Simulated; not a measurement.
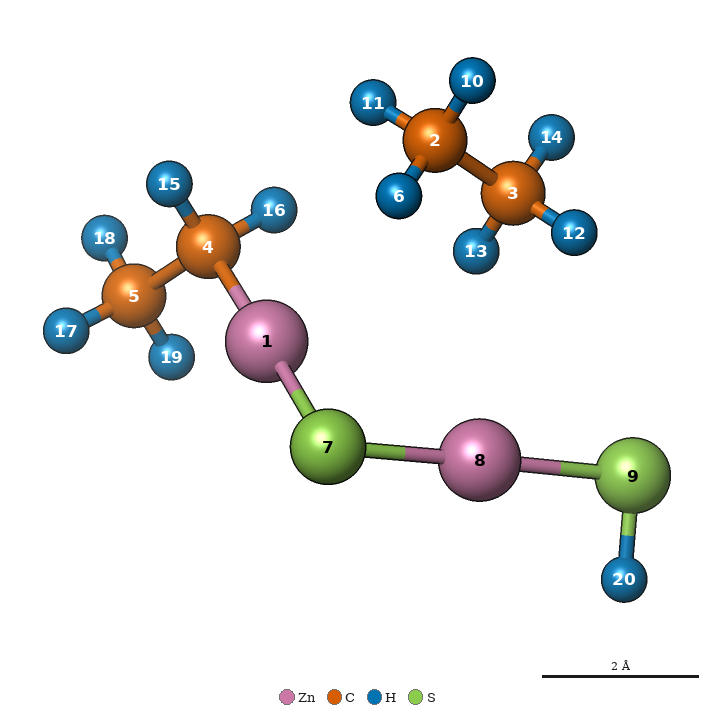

The atoms are numbered. The computed structure is the end point of a PBE0-D4/def2-TZVP optimisation. No frequency run is at hand to confirm it as a minimum.

Which atoms are bonded, and how long are the bonds? Leave out bonds to hydrogen.

```tsv
bond	length (Å)
Zn1–C4	1.948
Zn1–S7	2.174
C2–C3	1.518
C4–C5	1.526
S7–Zn8	2.147
Zn8–S9	2.168
```

The PBE0-D4/def2-TZVP run behind this (20 atoms in its input) took 1.8 min on one NVIDIA H100 GPU, with 4 threads of AMD EPYC 7R13. The host and GPU were shared, so the time is rough. The program was a development build.
